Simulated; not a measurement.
# How the conductance of ZrB2/MoSe2/Hf changes with thickness, part 4 of 6

Aim: the conductance of ZrB2/MoSe2/Hf junctions as the barrier thickens. The lower electrode is ZrB2 AlB2(0001), the upper one Hf hcp(0001); the barrier is MoSe2 3R layers (two layers in the relaxed core). In the first transport cell, after relaxation, the nearest pair of electrode and barrier is B–Se at 3.25 Å, at a slant, too long for a bond, at the lower face and Hf–Se at 2.73 Å, along the normal, at the upper one. A gap without bonds adds to the barrier. All share a net of side 3.18 Å, which strains the lower electrode by +0.0 %, the upper one by -0.6 % and the barrier by -3.6 %, against typed lattice constants near PBE's. The first steps treat the bulk electrodes alone.

PBE+D3(BJ) DFT, plane waves, PAW files (the session's first sound run).

So far, transmission at the Fermi level (a spin, zone mean): step 5 (transmission over a wide range of energy) 3.3e-4. Also channels of the lower lead: step 5 0.340.

**6. Conductance on a fine mesh, atomic planes in the barrier 3, gap between the electrodes 8.87 Å**

Level of this step: PBE DFT, plane waves, PAW files; ballistic transmission by layer matching between semi-infinite leads.

System of this step: ZrB2/MoSe2/Hf. The cell holds 37 atoms: 16 B, 7 Zr, 2 Se, 1 Mo and 11 Hf. Its edges and angles: a = 3.180 Å, b = 3.180 Å, c = 72.194 Å, α = 90.0°, β = 90.0°, γ = 120.0°. Regions: left electrode, 23 atoms (16 B and 7 Zr); barrier, 3 atoms (2 Se and 1 Mo); right electrode, 11 atoms (11 Hf). Vacuum lies along c.

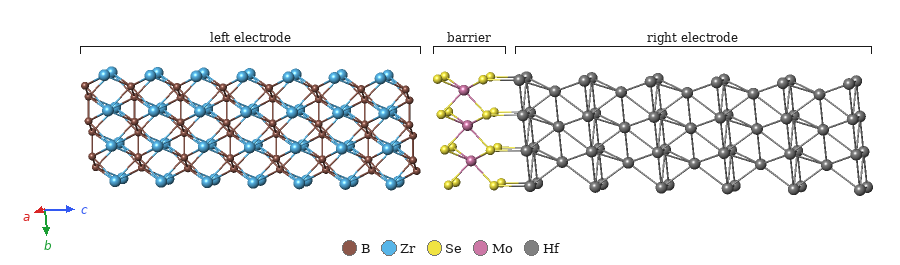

The cell of this step (boron brown, zirconium blue, selenium yellow, molybdenum pink, hafnium grey). Bonds to atoms that aren't drawn are left out. 1×3×1 cells are drawn. Some periodic images of atoms are drawn too.

The conductance needs T(E) within ten thermal energies of the Fermi level, on steps under 1.5 kT, and a finer mesh (30×30), since the current can rest on few wavevectors.

File input.yaml:

```yaml
crystal:
  lattice:
    - [3.18, 0.0, 0.0]
    - [-1.59, 2.753960784, 0.0]
    - [0.0, 0.0, 72.1937475269]
  atoms:
    - { symbol: B, position: [0.33333333, 0.66666667, 0.0969613054] }
    - { symbol: B, position: [0.66666667, 0.33333333, 0.0969613054] }
    - { symbol: Zr, position: [0.0, 0.0, 0.1211273832] }
    - { symbol: B, position: [0.33333333, 0.66666667, 0.145293461] }
    - { symbol: B, position: [0.66666667, 0.33333333, 0.145293461] }
    - { symbol: Zr, position: [0.0, 0.0, 0.1694595387] }
    - { symbol: B, position: [0.33333333, 0.66666667, 0.1936256165] }
    - { symbol: B, position: [0.66666667, 0.33333333, 0.1936256165] }
    - { symbol: Zr, position: [0.0, 0.0, 0.2177916943] }
    - { symbol: B, position: [0.33333333, 0.66666667, 0.2419577721] }
    - { symbol: B, position: [0.66666667, 0.33333333, 0.2419577721] }
    - { symbol: Zr, position: [0.0, 0.0, 0.2661238499] }
    - { symbol: B, position: [0.33333333, 0.66666667, 0.2902899277] }
    - { symbol: B, position: [0.66666667, 0.33333333, 0.2902899277] }
    - { symbol: Zr, position: [0.0, 0.0, 0.3144560055] }
    - { symbol: B, position: [0.33333333, 0.66666667, 0.3386220833] }
    - { symbol: B, position: [0.66666667, 0.33333333, 0.3386220833] }
    - { symbol: Zr, position: [0.0, 0.0, 0.3627881611] }
    - { symbol: B, position: [0.33333333, 0.66666667, 0.3869542389] }
    - { symbol: B, position: [0.66666667, 0.33333333, 0.3869542389] }
    - { symbol: Zr, position: [0.0, 0.0, 0.4111203167] }
    - { symbol: B, position: [0.33333333, 0.66666667, 0.43394711] }
    - { symbol: B, position: [0.66666667, 0.33333333, 0.4337952684] }
    - { symbol: Se, position: [0.0, 0.0, 0.4710680564] }
    - { symbol: Mo, position: [0.66666667, 0.33333333, 0.4949071726] }
    - { symbol: Se, position: [0.0, 0.0, 0.5189226457] }
    - { symbol: Hf, position: [0.0, 0.0, 0.556782266] }
    - { symbol: Hf, position: [0.66666667, 0.33333333, 0.590521046] }
    - { symbol: Hf, position: [0.0, 0.0, 0.6252452291] }
    - { symbol: Hf, position: [0.66666667, 0.33333333, 0.6599694123] }
    - { symbol: Hf, position: [0.0, 0.0, 0.6946935955] }
    - { symbol: Hf, position: [0.66666667, 0.33333333, 0.7294177787] }
    - { symbol: Hf, position: [0.0, 0.0, 0.7641419619] }
    - { symbol: Hf, position: [0.66666667, 0.33333333, 0.7988661451] }
    - { symbol: Hf, position: [0.0, 0.0, 0.8335903283] }
    - { symbol: Hf, position: [0.66666667, 0.33333333, 0.8683145114] }
    - { symbol: Hf, position: [0.0, 0.0, 0.9030386946] }
kpoints:
  mp_grid: { grid: [12, 12, 1] }
scf:
  occupations: { method: fermi_dirac, width: 0.1 }
  max_iter: 150
hamiltonian:
  xc: pbe
output:
  transmission:
    kmesh: [30, 30]
    e_range: [-0.26, 0.27]
    de: 0.0375
    leads: [[9, 12], [31, 33]]
```

Launch:

```
dft run input.yaml --threads 4 --pin off --max-ram 10240MiB --backend cpu --events-out ev --progress --plain --runs-dir out
```

Numbers of over 12 decimals in the logs are rounded to 6 here.

What it wrote:

```text
[...]
Crystal: 37 atoms, lattice volume = 632.244 Å³
Basis set: ecut = 420 eV, 12409 PW (Γ)
Bands: 279, of which v1, the nominal top of the filled ones, is band 232 counted from 1 (231 counted from 0)
Symmetry: 6 space group operations
[...]
k-points: 19 of 144 (time reversal used)
[...]
SCF iter   1: F=—  HF=-220630.515854 eV  |F-HF|=—  |Δ(HF+E_count)|=         —  Δρ=1.36e-2  dr2=1.46e2  ethr=1.77e-3  ⟨swp⟩=7.6  Hψ=21296  notcnv=0  defer=95
[...]
SCF iter  13: F=-220629.319645 eV  HF=-220629.319645 eV  |F-HF|=5.35e-8  |Δ(HF+E_count)|=   3.05e-8  Δρ=1.05e-6  dr2=6.38e-8  ethr=2.16e-11  ⟨swp⟩=25.3  Hψ=25933  notcnv=0
SCF 1 converged in 13 iterations: F = -220629.319645 eV  dr2 = 6.38e-8
[...]
transmission: 489 of 4823 steps passed
transmission: 966 of 4823 steps passed
[...]
transmission: 4823 of 4823 steps passed
SCF converged after 13 iterations
Free energy (F): -220629.319645 eV
[...]
Internal energy: -220628.771391 eV  (E = F + TS)
E sigma→0 (E₀):  -220629.045518 eV
Entropy (-TS):   -0.548254 eV (-14.818 meV/atom)
Fermi energy:    13.642789 eV
[...]
--- Band table (eV; the first three rows and the last of 19) ---
  k-point 0: bands = [... 228 lower, 14.3123, 14.4417, 14.4632, 14.6124, 14.6124, 14.6196, 14.6196, 14.6916, ... 43 higher]
  k-point 1: bands = [... 228 lower, 14.3241, 14.3439, 14.3955, 14.4490, 14.4795, 14.5306, 14.5848, 14.6103, ... 43 higher]
  k-point 2: bands = [... 228 lower, 13.7060, 13.7670, 13.9329, 13.9805, 14.0328, 14.1926, 14.2320, 14.3920, ... 43 higher]
  k-point 18: bands = [... 228 lower, 12.7523, 13.3681, 13.4945, 13.5224, 13.5502, 13.6301, 13.6622, 13.7016, ... 43 higher]
--- Transmission ---
  basis      : 85 plane waves across, 53 finite elements along
  points     : 91, standing for a mesh of 30 x 30
  filling    : by the input's occupations and mesh, since the crystals that have channels conduct as metals do. If one of these is a semiconductor, that mesh has misplaced its level
[...]
crystal 0  : Zr1B2, at the sites [9, 12], period 3.4893 Å, over 24.42 Å; its Hamiltonian steps by up to 58.4 meV: too much for a lead, lay more layers or, if its atoms are ordered, name the step of that order
[...]
filled         : 120.7 meV under the level at which it is neutral
    channels       : 2.877778e-1 a spin
    conductance    : 2.5631e14 S/m² at 300 K; may be off by some 0.0 % by where its bands' edges are placed, 23.4 % from the k-mesh, 13.3 % from the distance to neutral
    slowest decay  : 0.0223 /Å at (0.1000, 0.0667)
[...]
filled         : 26.3 meV under the level at which it is neutral
    channels       : 6.866667e-1 a spin
[...]
slowest decay  : 0.0599 /Å at (0.4333, 0.1333)
  junction   : crystal 0 to crystal 1, 21.13 to 49.60 Å
    transmission   : 1.863530e-2 a spin
    conductance    : 1.6575e13 S/m² at 300 K (2.8672e13 on every other point, 1.6882e13 on every other energy)
    error estimate : 1.9 % from the energy spacing and 1.3 % from band edges of the leads and from resonances (wavevectors taken as independent; lower de), 60.8 % from the k-mesh, 34.6 % from the steps of its leads' Hamiltonians or their offsets (lay more layers), 3.6 % from the distance to neutral
    resistance     : 5.7538e-2 Ω µm² beyond half of each lead's own
```

Wall time 6.9 min (4 threads of Arm Neoverse V1, shared host); peak memory 5 GiB; 26 min of CPU time.

Numbers from this step:

- free energy: -220629.3196 eV
- Fermi energy: 13.64 eV
- transmission at the Fermi level (a spin, zone mean): 0.01864
- channels of the lower lead: 0.2878
- channels of the upper lead: 0.6867
- potential step in the lower lead: 58.4 meV
- ballistic conductance of the lower lead: 2.56e14 S/m²
- potential step in the upper lead: 23.6 meV
- ballistic conductance of the upper lead: 5.94e14 S/m²
- junction conductance: 1.66e13 S/m²
- error estimates by source, in the log's order: 1.9, 1.3, 60.8, 34.6, 3.6 %
- resistance-area product beyond the leads: 0.05754 Ω um²

One spin. The transmission, zone mean by energy, zero at the Fermi level:

| energy (eV) | transmission, zone mean |
| --- | --- |
| -0.260 | 3.2e-4 |
| -0.223 | 4.2e-4 |
| -0.185 | 0.00168 |
| -0.147 | 0.00299 |
| -0.110 | 0.0144 |
| -0.072 | 0.0191 |
| -0.035 | 0.0187 |
| 0.003 | 0.0186 |
| 0.040 | 0.0190 |
| 0.077 | 0.0210 |
| 0.115 | 0.0180 |
| 0.152 | 0.0197 |
| 0.190 | 0.0219 |
| 0.228 | 0.0251 |
| 0.265 | 0.0282 |

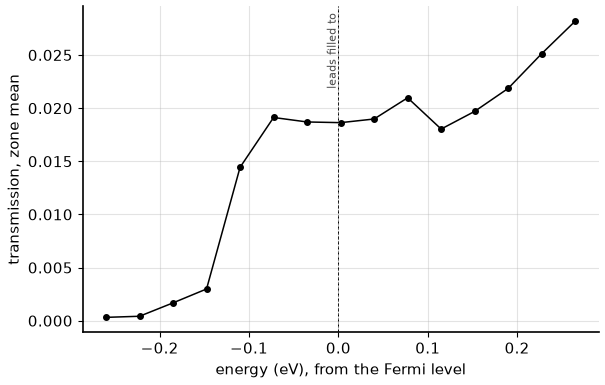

Transmission, zone mean against energy.

One spin. Table of open channels, zone mean by energy, zero at the Fermi level:

| energy (eV) | lower lead | upper lead |
| --- | --- | --- |
| -0.260 | 0.214 | 0.487 |
| -0.223 | 0.201 | 0.533 |
| -0.185 | 0.181 | 0.573 |
| -0.147 | 0.201 | 0.658 |
| -0.110 | 0.201 | 0.624 |
| -0.072 | 0.281 | 0.611 |
| -0.035 | 0.314 | 0.678 |
| 0.003 | 0.288 | 0.687 |
| 0.040 | 0.288 | 0.66 |
| 0.077 | 0.288 | 0.68 |
| 0.115 | 0.308 | 0.787 |
| 0.152 | 0.361 | 0.813 |
| 0.190 | 0.401 | 0.88 |
| 0.228 | 0.414 | 0.967 |
| 0.265 | 0.403 | 1.03 |

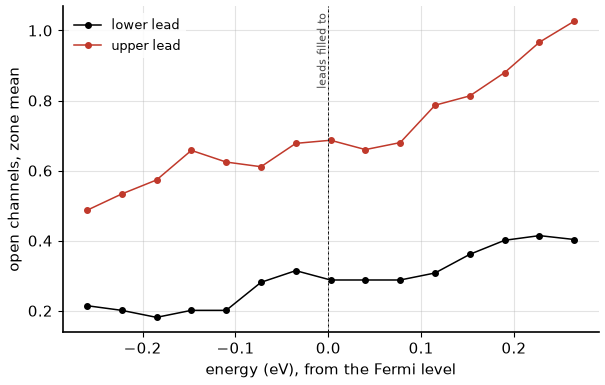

Open channels, zone mean against energy.

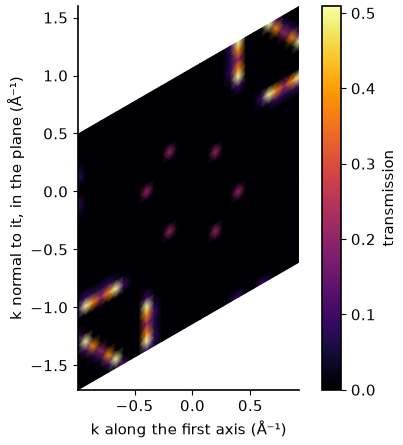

Transmission over k1 and k2. At 0.0025 eV from the Fermi level.

G = 1.7e13 S/m² (1/G = 0.0603 Ω µm²). The largest error estimate is 61 %, from the mesh across the current. In the worse lead the potential repeats within 58 meV, which the program flags as too much for a lead, so G carries that doubt. By hand, Landauer's formula with T at one energy: G = (e²/h) ΣT / A = 3.874e-5 S × 0.0373 / 8.758 Å² = 1.6e13 S/m², with T summed over both spins. The printed value averages T over the Fermi window and is 1.0 times this.

**7. Conductance, 40 atoms**

System of this step: ZrB2/MoSe2/Hf. The cell holds 40 atoms: 16 B, 7 Zr, 4 Se, 2 Mo and 11 Hf. Cell: a = 3.180 Å, b = 3.180 Å, c = 78.617 Å, α = 90.0°, β = 90.0°, γ = 120.0°. Regions: left electrode, 23 atoms (16 B and 7 Zr); barrier, 6 atoms (4 Se and 2 Mo); right electrode, 11 atoms (11 Hf). Vacuum lies along c.

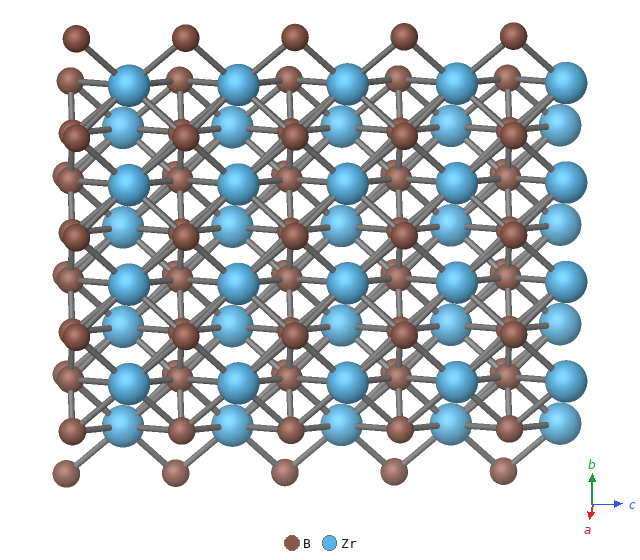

The cell of this step (boron brown, zirconium blue, selenium yellow, molybdenum pink, hafnium grey). Drawn is a stretch of 16 Å of the 65 Å that the atoms span along c, seen along the normal of the bc plane, with neighbouring cells across it.

Barrier layers are added or taken out in the middle, and the relaxed faces stay.

File input.yaml:

```yaml
crystal:
  lattice:
    - [3.18, 0.0, 0.0]
    - [-1.59, 2.753960784, 0.0]
    - [0.0, 0.0, 78.616562306]
  atoms:
    - { symbol: B, position: [0.33333333, 0.66666667, 0.089039762] }
    - { symbol: B, position: [0.66666667, 0.33333333, 0.089039762] }
    - { symbol: Zr, position: [0.0, 0.0, 0.11123152] }
    - { symbol: B, position: [0.33333333, 0.66666667, 0.1334232779] }
    - { symbol: B, position: [0.66666667, 0.33333333, 0.1334232779] }
    - { symbol: Zr, position: [0.0, 0.0, 0.1556150358] }
    - { symbol: B, position: [0.33333333, 0.66666667, 0.1778067937] }
    - { symbol: B, position: [0.66666667, 0.33333333, 0.1778067937] }
    - { symbol: Zr, position: [0.0, 0.0, 0.1999985516] }
    - { symbol: B, position: [0.33333333, 0.66666667, 0.2221903095] }
    - { symbol: B, position: [0.66666667, 0.33333333, 0.2221903095] }
    - { symbol: Zr, position: [0.0, 0.0, 0.2443820674] }
    - { symbol: B, position: [0.33333333, 0.66666667, 0.2665738254] }
    - { symbol: B, position: [0.66666667, 0.33333333, 0.2665738254] }
    - { symbol: Zr, position: [0.0, 0.0, 0.2887655833] }
    - { symbol: B, position: [0.33333333, 0.66666667, 0.3109573412] }
    - { symbol: B, position: [0.66666667, 0.33333333, 0.3109573412] }
    - { symbol: Zr, position: [0.0, 0.0, 0.3331490991] }
    - { symbol: B, position: [0.33333333, 0.66666667, 0.355340857] }
    - { symbol: B, position: [0.66666667, 0.33333333, 0.355340857] }
    - { symbol: Zr, position: [0.0, 0.0, 0.3775326149] }
    - { symbol: B, position: [0.33333333, 0.66666667, 0.3984945052] }
    - { symbol: B, position: [0.66666667, 0.33333333, 0.3983550688] }
    - { symbol: Se, position: [0.0, 0.0, 0.4325827451] }
    - { symbol: Mo, position: [0.66666667, 0.33333333, 0.4544742535] }
    - { symbol: Se, position: [0.0, 0.0, 0.4762135221] }
    - { symbol: Se, position: [0.66666667, 0.33333333, 0.5144043264] }
    - { symbol: Mo, position: [0.33333333, 0.66666667, 0.5361722392] }
    - { symbol: Se, position: [0.66666667, 0.33333333, 0.5582256964] }
    - { symbol: Hf, position: [0.66666667, 0.33333333, 0.592992262] }
    - { symbol: Hf, position: [0.33333333, 0.66666667, 0.6239746517] }
    - { symbol: Hf, position: [0.66666667, 0.33333333, 0.655861939] }
    - { symbol: Hf, position: [0.33333333, 0.66666667, 0.6877492264] }
    - { symbol: Hf, position: [0.66666667, 0.33333333, 0.7196365138] }
    - { symbol: Hf, position: [0.33333333, 0.66666667, 0.7515238011] }
    - { symbol: Hf, position: [0.66666667, 0.33333333, 0.7834110885] }
    - { symbol: Hf, position: [0.33333333, 0.66666667, 0.8152983759] }
    - { symbol: Hf, position: [0.66666667, 0.33333333, 0.8471856632] }
    - { symbol: Hf, position: [0.33333333, 0.66666667, 0.8790729506] }
    - { symbol: Hf, position: [0.66666667, 0.33333333, 0.910960238] }
kpoints:
  mp_grid: { grid: [12, 12, 1] }
scf:
  occupations: { method: fermi_dirac, width: 0.1 }
  max_iter: 150
hamiltonian:
  xc: pbe
output:
  transmission:
    kmesh: [30, 30]
    e_range: [-0.26, 0.27]
    de: 0.0375
    leads: [[9, 12], [34, 36]]
```

What it wrote:

```text
[...]
Crystal: 40 atoms, lattice volume = 688.492 Å³
Basis set: ecut = 420 eV, 13547 PW (Γ)
Bands: 306, of which v1, the nominal top of the filled ones, is band 255 counted from 1 (254 counted from 0)
Symmetry: 6 space group operations
[...]
k-points: 19 of 144 (time reversal used)
[...]
SCF iter   1: F=—  HF=-236526.405948 eV  |F-HF|=—  |Δ(HF+E_count)|=         —  Δρ=1.27e-2  dr2=1.59e2  ethr=1.77e-3  ⟨swp⟩=7.2  Hψ=22401  notcnv=0  defer=103
[...]
SCF iter  13: F=-236525.236631 eV  HF=-236525.236631 eV  |F-HF|=4.04e-8  |Δ(HF+E_count)|=   2.52e-8  Δρ=1.25e-6  dr2=6.14e-8  ethr=1.96e-11  ⟨swp⟩=14.1  Hψ=20911  notcnv=0
SCF 1 converged in 13 iterations: F = -236525.236631 eV  dr2 = 6.14e-8
[...]
transmission: 561 of 5551 steps passed
transmission: 1118 of 5551 steps passed
[...]
transmission: 5551 of 5551 steps passed
SCF converged after 13 iterations
Free energy (F): -236525.236631 eV
[...]
Internal energy: -236524.663559 eV  (E = F + TS)
E sigma→0 (E₀):  -236524.950095 eV
Entropy (-TS):   -0.573072 eV (-14.327 meV/atom)
Fermi energy:    13.658127 eV
[...]
--- Band table (eV; the first three rows and the last of 19) ---
  k-point 0: bands = [... 251 lower, 14.3277, 14.4748, 14.4783, 14.6280, 14.6280, 14.6352, 14.6352, 14.7050, ... 47 higher]
  k-point 1: bands = [... 251 lower, 14.3384, 14.3579, 14.4109, 14.4650, 14.4954, 14.5467, 14.5989, 14.6244, ... 47 higher]
  k-point 2: bands = [... 251 lower, 13.7214, 13.7788, 13.9478, 13.9922, 14.0481, 14.2444, 14.2492, 14.3886, ... 47 higher]
  k-point 18: bands = [... 251 lower, 13.2349, 13.5110, 13.5379, 13.5706, 13.6636, 13.6776, 13.7042, 13.7956, ... 47 higher]
--- Transmission ---
  basis      : 85 plane waves across, 61 finite elements along
  points     : 91, standing for a mesh of 30 x 30
[...]
filled         : 119.6 meV under the level at which it is neutral
    channels       : 2.877778e-1 a spin
[...]
slowest decay  : 0.0230 /Å at (0.1000, 0.0667)
[...]
filled         : 26.2 meV under the level at which it is neutral
    channels       : 6.866667e-1 a spin
[...]
slowest decay  : 0.0599 /Å at (0.4333, 0.1333)
  junction   : crystal 0 to crystal 1, 20.78 to 56.02 Å
    transmission   : 2.029090e-3 a spin
[...]
resistance     : 5.6436e-1 Ω µm² beyond half of each lead's own
```

The job ended after 8.3 min (4 threads; peak memory 5.7 GiB; 31 min of CPU time).

Numbers from this step:

* free energy: -236525.2366 eV
* Fermi energy: 13.66 eV
* transmission at the Fermi level (a spin, zone mean): 0.002029
* potential step in the lower lead: 55.8 meV
* potential step in the upper lead: 25.2 meV
* junction conductance: 1.76e12 S/m²
* error estimates by source, in the log's order: 19.3, 0.3, 45.6, 83.7, 32.5 %
* resistance-area product beyond the leads: 0.5644 Ω um²

One spin. The transmission, zone mean by energy, zero at the Fermi level:

| energy (eV) | transmission, zone mean |
| --- | --- |
| -0.260 | 7.5e-6 |
| -0.223 | 1.1e-5 |
| -0.185 | 1.7e-5 |
| -0.147 | 0.00368 |
| -0.110 | 0.00111 |
| -0.072 | 0.00313 |
| -0.035 | 0.00227 |
| 0.003 | 0.00203 |
| 0.040 | 0.00156 |
| 0.077 | 0.00142 |
| 0.115 | 0.00122 |
| 0.152 | 0.00132 |
| 0.190 | 0.00146 |
| 0.228 | 0.00168 |
| 0.265 | 0.00185 |

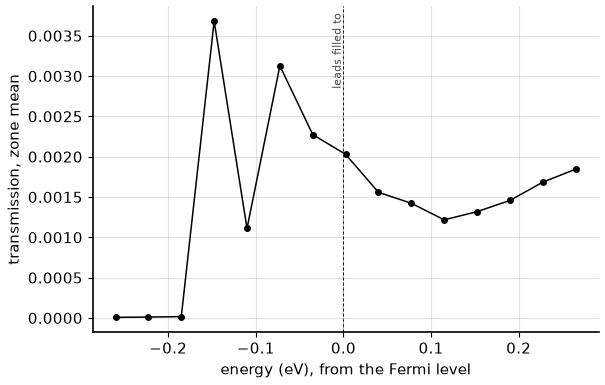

Transmission, zone mean against energy.

One spin. Table of open channels, zone mean by energy, zero at the Fermi level:

| energy (eV) | lower lead | upper lead |
| --- | --- | --- |
| -0.260 | 0.214 | 0.513 |
| -0.223 | 0.201 | 0.533 |
| -0.185 | 0.181 | 0.573 |
| -0.147 | 0.201 | 0.658 |
| -0.110 | 0.214 | 0.624 |
| -0.072 | 0.281 | 0.611 |
| -0.035 | 0.314 | 0.678 |
| 0.003 | 0.288 | 0.687 |
| 0.040 | 0.288 | 0.66 |
| 0.077 | 0.301 | 0.68 |
| 0.115 | 0.308 | 0.787 |
| 0.152 | 0.348 | 0.813 |
| 0.190 | 0.401 | 0.88 |
| 0.228 | 0.414 | 0.967 |
| 0.265 | 0.403 | 1.03 |

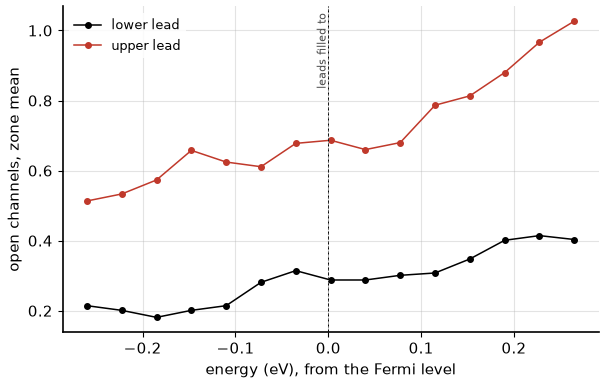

Open channels, zone mean, plotted against energy.

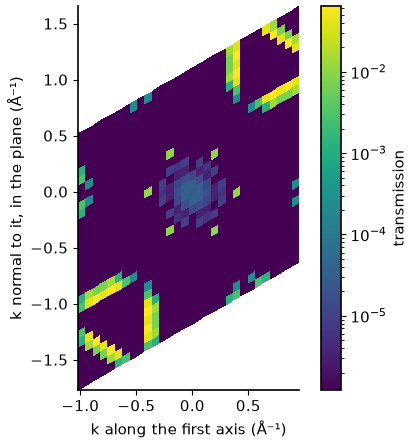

Transmission over k1 and k2. At 0.0025 eV from the Fermi level; zeros and values more than six decades under the largest are shown at that floor.

G = 1.8e12 S/m² (1/G = 0.567 Ω µm²), 0.11 times the step before of this kind. The largest error estimate is 84 %, from the leads' potential steps. In the worse lead the potential repeats within 56 meV, which the program flags as too much for a lead, so G carries that doubt.

(Continued in part 5 of 6.)

[Logs are printed without paths, hosts, clocks, repeated set-up lines and the standing remarks that a program may print on its own settings, such as how far it seeks lower states.]

[Hosts, paths, dates, database ids (printed as entryN), source tags and the programs' standing remarks are cut or masked in the printed files.]
